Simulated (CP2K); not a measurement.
# C6H14S (2-methyl-2-pentanethiol): AM1

Aim: the energy change on altering one bond length of C6H14S (2-methyl-2-pentanethiol) at AM1, from 2 runs. 

The results are computed with CP2K 2026.2.

**1. The molecule**

C6H14S has 21 atoms, charge 0, and is taken as a singlet. As SMILES, `CCCC(C)(C)S`. The coordinates come from a GFN2-xTB relaxation. This is one conformer, not always the lowest.

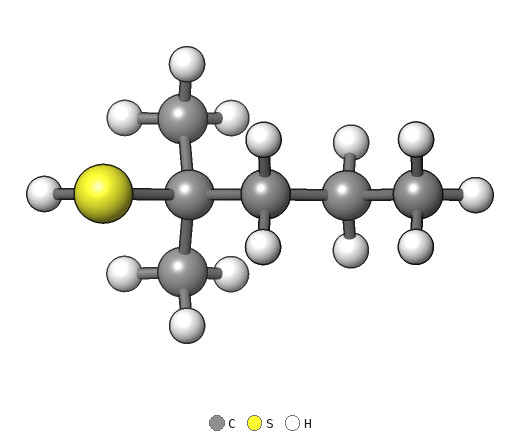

The structure, seen from a chosen angle (carbon grey, sulfur yellow, hydrogen white).

**2. A single-point energy at AM1**

File molecule.inp:

```
&GLOBAL
  PROJECT molecule
  RUN_TYPE ENERGY
  PRINT_LEVEL MEDIUM
&END

&FORCE_EVAL
  METHOD QUICKSTEP
  &DFT
    &QS
      METHOD AM1
      EPS_DEFAULT 1.0E-10
      &SE
        &COULOMB
          CUTOFF [angstrom] 50
          RC_RANGE [angstrom] 0
        &END
        &EXCHANGE
          CUTOFF [angstrom] 50
          RC_RANGE [angstrom] 0
        &END
      &END
    &END
    &POISSON
      PERIODIC NONE
      POISSON_SOLVER ANALYTIC
    &END
    &SCF
      SCF_GUESS ATOMIC
      EPS_SCF 1.0E-06
      MAX_SCF 100
      ADDED_MOS 4
      &DIAGONALIZATION
        ALGORITHM STANDARD
      &END
      &MIXING
        METHOD DIRECT_P_MIXING
        ALPHA 0.4
      &END
    &END
    ! extra output
    &PRINT
      &MOMENTS
        PERIODIC F
        REFERENCE COM
        MAX_MOMENT 1
      &END
      &MO ON
        ENERGIES T
        OCCUPATION_NUMBERS T
        NDIGITS 6
        &EACH
          QS_SCF 0
        &END
        ADD_LAST NUMERIC
      &END
      &HIRSHFELD OFF
      &END
    &END
  &END
  &SUBSYS
    ! box in angstrom
    &CELL
      ABC 20.8 22.8 19.7
      PERIODIC NONE
    &END
    &COORD
      C      8.993410     8.973120    10.182500
      C     10.064610     9.981510     9.783870
      C      9.732810    11.366960    10.335700
      C     10.747470    12.465930    10.004890
      C     12.113990    12.200540    10.621580
      C     10.858570    12.723920     8.508510
      S     10.038240    13.992270    10.804260
      H      8.022710     9.272980     9.793870
      H      8.920020     8.901870    11.265420
      H      9.231190     7.987570     9.788900
      H     11.028860     9.647120    10.169920
      H     10.129710    10.019640     8.695390
      H      8.757580    11.675140     9.949220
      H      9.644110    11.300620    11.423390
      H     12.571590    11.326050    10.163850
      H     12.022380    12.029370    11.691750
      H     12.777290    13.049550    10.464380
      H      9.877120    12.917060     8.081570
      H     11.296270    11.862620     8.008250
      H     11.494560    13.586100     8.314370
      H     11.018930    14.812430    10.432870
    &END
  &END
&END
```

The run is started by

```sh
$ OMP_NUM_THREADS=1 cp2k.psmp molecule.inp > molecule.out
```

The log of the run:

```text
CP2K| version string:                                       CP2K version 2026.2
[...]
 GLOBAL| Method name                                                        CP2K
[...]
 GLOBAL| Run type                                                         ENERGY
[...]
                             - Atoms:                                         21
[...]
                             - Spherical basis functions:                     42
[...]
 Number of electrons:                                                         44
[...]
     1 P_Mix/Diag. 0.40E+00    0.0     0.85142835       -29.8748145759 -2.99E+01
[...]
    16 DIIS/Diag.  0.10E-06    0.0     0.00000012       -42.4900388944 -7.60E-12
  *** SCF run converged in    16 steps ***
  Core-core repulsion energy [eV]:                           4491.23709302319912
  Core Hamiltonian energy [eV]:                             -1759.29780926051990
  Two-electron integral energy [eV]:                        -7776.30408439605253
  Electronic energy [eV]:                                   -5647.44985145854662
  Total energy [eV]:                                        -1156.21275843534750
  Atomic reference energy [eV]:                              1155.15024773240725
  Heat of formation [kcal/mol]:                               -24.50208082835276
[...]
 SE_DIPOLE| Moment [Debye]         -1.45144503       0.99052193       1.10010269
 SE_DIPOLE| Derivative [a.u.]       0.00000000       0.00000000       0.00000000
 ENERGY| Total FORCE_EVAL ( QS ) energy [hartree]            -42.490038894393464
[...]
```

Run time: 0.42 s. Hardware: 1 thread of Arm Neoverse N1, shared host; peak memory 0.14 GiB.

**3. The distorted shape at the same level**

File calc.inp:

```
&GLOBAL
  PROJECT_NAME calc
  RUN_TYPE ENERGY
  PRINT_LEVEL MEDIUM
&END
&FORCE_EVAL
  METHOD QS
  &DFT
    CHARGE 0
    MULTIPLICITY 1
    &QS
      METHOD AM1
      EPS_DEFAULT 1.0E-10
      &SE
        &COULOMB
          CUTOFF [angstrom] 50
          RC_RANGE [angstrom] 0
        &END
        &EXCHANGE
          CUTOFF [angstrom] 50
          RC_RANGE [angstrom] 0
        &END
      &END
    &END
    &POISSON
      PERIODIC NONE
      POISSON_SOLVER ANALYTIC
    &END
    &SCF
      SCF_GUESS ATOMIC
      EPS_SCF 1.0E-06
      MAX_SCF 100
      ADDED_MOS 4
      &DIAGONALIZATION
        ALGORITHM STANDARD
      &END
      &MIXING
        METHOD DIRECT_P_MIXING
        ALPHA 0.4
      &END
    &END
    &PRINT
      &MOMENTS
        PERIODIC F
        REFERENCE COM
        MAX_MOMENT 1
      &END
      &MO ON
        ENERGIES T
        OCCUPATION_NUMBERS T
        NDIGITS 6
        &EACH
          QS_SCF 0
        &END
        ADD_LAST NUMERIC
      &END
      &HIRSHFELD OFF
      &END
    &END
  &END
  &SUBSYS
    &CELL
      ABC [angstrom] 20.7 22.7 19.7
      PERIODIC NONE
    &END
    &COORD
      C      8.994145     8.978071    10.149418
      C     10.065345     9.986461     9.750788
      C      9.733545    11.371911    10.302618
      C     10.646735    12.360979    10.004890
      C     12.013255    12.095589    10.621580
      C     10.757835    12.618969     8.508510
      S      9.937505    13.887319    10.804260
      H      8.023445     9.277931     9.760788
      H      8.920755     8.906821    11.232338
      H      9.231925     7.992521     9.755818
      H     11.029595     9.652071    10.136838
      H     10.130445    10.024591     8.662308
      H      8.758315    11.680091     9.916138
      H      9.644845    11.305571    11.390308
      H     12.470855    11.221099    10.163850
      H     11.921645    11.924419    11.691750
      H     12.676555    12.944599    10.464380
      H      9.776385    12.812109     8.081570
      H     11.195535    11.757669     8.008250
      H     11.393825    13.481149     8.314370
      H     10.918195    14.707479    10.432870
    &END
  &END
&END
```

The run is started by

```sh
$ OMP_NUM_THREADS=1 cp2k.psmp -i calc.inp > calc.out 2>&1
```

The log of the run:

```text
CP2K| version string:                                       CP2K version 2026.2
[...]
 GLOBAL| Method name                                                        CP2K
[...]
 GLOBAL| Run type                                                         ENERGY
[...]
                             - Atoms:                                         21
[...]
                             - Spherical basis functions:                     42
[...]
 Number of electrons:                                                         44
[...]
     1 P_Mix/Diag. 0.40E+00    0.0     0.85137655       -29.7743207984 -2.98E+01
[...]
    16 DIIS/Diag.  0.24E-06    0.0     0.00000033       -42.4719980538 -1.28E-11
  *** SCF run converged in    16 steps ***
  Core-core repulsion energy [eV]:                           4560.86891271043623
  Core Hamiltonian energy [eV]:                             -1761.45321821886387
  Two-electron integral energy [eV]:                        -7910.27507337765837
  Electronic energy [eV]:                                   -5716.59075490769283
  Total energy [eV]:                                        -1155.72184219725682
  Atomic reference energy [eV]:                              1155.15024773240725
  Heat of formation [kcal/mol]:                               -13.18128254146336
[...]
 SE_DIPOLE| Moment [Debye]         -1.49068891       0.97672600       1.12026973
 SE_DIPOLE| Derivative [a.u.]       0.00000000       0.00000000       0.00000000
 ENERGY| Total FORCE_EVAL ( QS ) energy [hartree]            -42.471998053814445
[...]
```

Run time: 0.42 s. Hardware: 1 thread of Arm Neoverse N1, shared host; peak memory 0.14 GiB.

**4. Outcome**

At AM1:

```
                                                         quantity           value
                                        first shape: total energy    -42.49004 Eh
                                       first shape: dipole moment          2.07 D
                                         first shape: HOMO energy        -8.92 eV
                                         first shape: LUMO energy         0.78 eV
                                       first shape: HOMO–LUMO gap         9.70 eV
                                   first shape: heat of formation  -24.5 kcal/mol
                                    distorted shape: total energy    -42.47200 Eh
                                   distorted shape: dipole moment          2.11 D
                                     distorted shape: HOMO energy        -8.94 eV
                                     distorted shape: LUMO energy         0.70 eV
                                   distorted shape: HOMO–LUMO gap         9.64 eV
                               distorted shape: heat of formation  -13.2 kcal/mol
energy change with the C3–C4 bond shortened from 1.532 to 1.379 Å        0.491 eV
```

With the C3–C4 bond shortened from 1.532 to 1.379 Å the energy rises by 0.49 eV (11.3 kcal/mol). The first shape isn't relaxed at this level, so the change isn't measured from a minimum.
